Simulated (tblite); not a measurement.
# Run report: CH$_{5}$NSSi, frequency calculation

CH$_{5}$NSSi, computed with GFN2-xTB, R-SCC (tblite 0.8.0).

The geometry was optimised with GFN2-xTB.

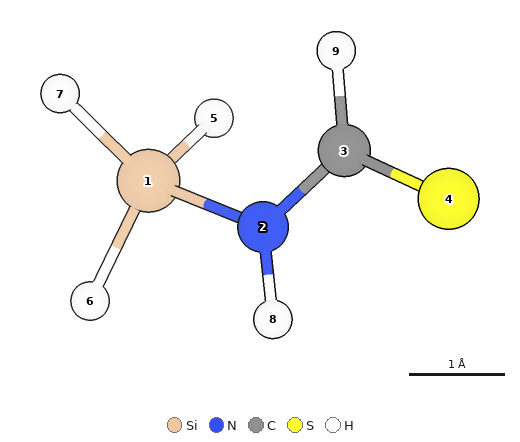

The structure (ball-and-stick view, seen at a tilt; atoms are numbered from 1 in the order of the input). Bond lengths as drawn: C–H 1.09 Å, C–N 1.34 Å, C–S 1.63 Å, H–N 1.01 Å, H–Si 1.46 Å and N–Si 1.75 Å.

### Summary

| quantity | value |
| --- | --- |
| outcome | converged |
| total energy | −12.600839 hartree |
| basis functions | 31 |
| largest force | 0.001 eV/Å |
| HOMO | −9.52 eV |
| LUMO | −7.53 eV |
| zero-point energy | 0.056207 hartree |
| dipole moment | 5.01 D |
| wavenumbers, lowest and highest | 25 and 3389 cm⁻¹ |
| hardware | 1 thread of Intel Xeon @ 2.50GHz (Skylake/Cascade Lake), 189 GiB of memory available, shared host |
| wall time | 1.3 s |
| peak memory | 0.067 GiB |

### Input file (script.py)
```python
import json
import numpy as np
from tblite.interface import Calculator
from tblite.interface import symbols_to_numbers
from ase.data import atomic_masses

symbols = list(map(str, np.loadtxt("geom.xyz", skiprows=2, usecols=0, dtype=str, ndmin=1)))
numbers = np.array(symbols_to_numbers(symbols))
positions = np.loadtxt("geom.xyz", skiprows=2, usecols=(1, 2, 3), ndmin=2) / 0.52917721

tb = Calculator("GFN2-xTB", numbers, positions, charge=0, uhf=0)
tb.set("verbosity", 0)
tb.set("accuracy", 0.01)
result = tb.singlepoint()
h = 0.005  # bohr
n = positions.size
H, D = np.zeros((n, n)), np.zeros((n, 3))
for a in range(n):
    g, d = [], []
    for sign in (1, -1):
        x = positions.ravel().copy()
        x[a] += sign * h
        tb.update(x.reshape(-1, 3))
        y = tb.singlepoint()
        g.append(y.get('gradient').ravel())
        d.append(y.get('dipole'))
    H[a], D[a] = (g[0] - g[1]) / (2 * h), (d[0] - d[1]) / (2 * h)
mass = np.repeat(atomic_masses[numbers], 3)
H = (H + H.T) / 2 / np.sqrt(np.outer(mass, mass))
# project out translations and rotations
com = positions - atomic_masses[numbers] @ positions / atomic_masses[numbers].sum()
T = [np.tile(v, len(numbers)) for v in np.eye(3)] + [np.cross(com, v).ravel() for v in np.eye(3)]
U, sv, _ = np.linalg.svd((np.array(T) * np.sqrt(mass)).T)
Q = U[:, (sv > 1e-3 * sv.max()).sum():]
w, V = np.linalg.eigh(Q.T @ H @ Q)
freq = np.sign(w) * np.sqrt(np.abs(w)) * 5140.487
inten = (((Q @ V).T / np.sqrt(mass)) @ D) ** 2
inten = inten.sum(axis=1) * 974.88
print(f"E = {result.get('energy'):.8f} Eh, max gradient {np.abs(result.get('gradient')).max():.2e} Eh/bohr")
print("mode   frequency/cm^-1   IR/(km/mol)")
for i, (v, s) in enumerate(zip(freq, inten), 1):
    print(f"{i:4d} {v:14.2f} {s:14.3f}")
zpe = freq[freq > 0].sum() / 2 / 219474.63
print(f"imaginary modes: {(freq < -10).sum()}, zero-point energy {zpe:.6f} Eh = {zpe * 27.211386:.4f} eV")
out = {k: np.asarray(result.get(k)).tolist() for k in ("energy", "gradient", "charges", "dipole", "orbital-energies", "orbital-occupations")}
out.update(symbols=symbols, positions=(positions * 0.529177210903).tolist(), frequencies=freq.tolist(), intensities=inten.tolist(), zpe=zpe)
json.dump(out, open("results.json", "w"))
```

### File geom.xyz
```
9

Si     0.220790     1.298840     0.193184
N     -0.354775    -0.352991     0.313873
C     -0.013536    -1.375218    -0.479938
S     -0.577753    -2.892076    -0.317836
H     -0.139140     1.806890    -1.129195
H     -0.485479     1.968407     1.277624
H      1.671559     1.288775     0.371940
H     -1.010052    -0.620348     1.038848
H      0.688386    -1.122289    -1.268510
```

Launched with:
```bash
python script.py
```

### The program's output
```
E = -12.60083915 Eh, max gradient 2.44e-05 Eh/bohr
mode   frequency/cm^-1   IR/(km/mol)
   1          24.88          0.501
   2         109.07          1.067
   3         188.98          3.301
   4         347.81         18.575
   5         559.46         92.325
   6         589.54         63.081
   7         637.87         15.210
   8         743.36        216.604
   9         781.79        259.597
  10         794.80        277.697
  11         808.63        207.241
  12         863.20         18.868
  13        1023.75         17.700
  14        1202.23         15.513
  15        1289.08         55.220
  16        1448.78        700.919
  17        2275.68        332.391
  18        2289.12        135.492
  19        2323.91        255.618
  20        2980.86         30.943
  21        3389.22          3.436
imaginary modes: 0, zero-point energy 0.056207 Eh = 1.5295 eV
```

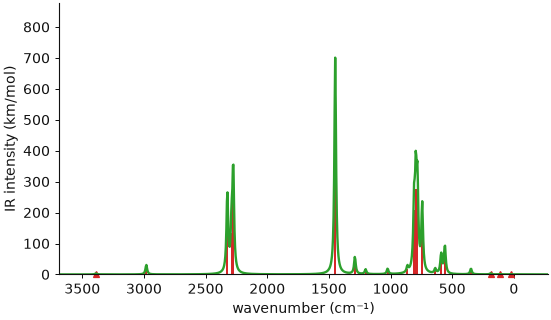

Harmonic infrared spectrum, unscaled: sticks (degenerate modes added up, dark ones marked on the axis) with a Lorentzian envelope of 16 cm⁻¹ full width, scaled to the tallest stick. 21 modes from 25 to 3389 cm⁻¹, none imaginary. The strongest line is at 1449 cm⁻¹ (701 km/mol).

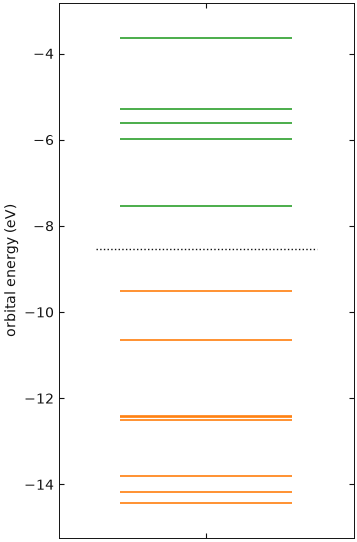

Orbital energies near the frontier; the dotted line parts filled from empty levels, and levels within 0.02 eV of each other stand side by side. Highest filled −9.52 eV, lowest empty −7.53 eV, 1.99 eV apart.
